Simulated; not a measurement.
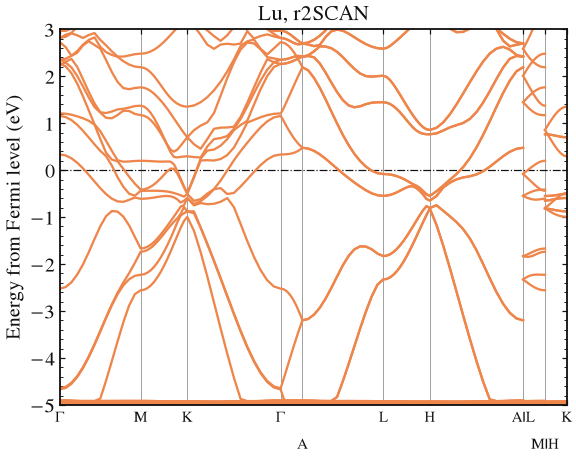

Band structure of Lu, space group P6_3/mmc, 4 atoms in the cell, dhcp type. Computed with an electronic-structure code: DFT r2SCAN, scalar-relativistic, plane waves, PAW, no spin polarisation, 14×14×4 k mesh, Gaussian smearing of 0.05 eV. Energies are counted from the Fermi level.

A metal: 4 bands cross the Fermi level along this path. At K the nearest levels lie 0.49 eV below and 0.29 eV above the Fermi level.

Spin-orbit coupling is left out, which matters for Lu.

The r2SCAN single point behind this (4 atoms in its input) took 78 s of wall time on 4 threads (processor not recorded). The program was a development build.
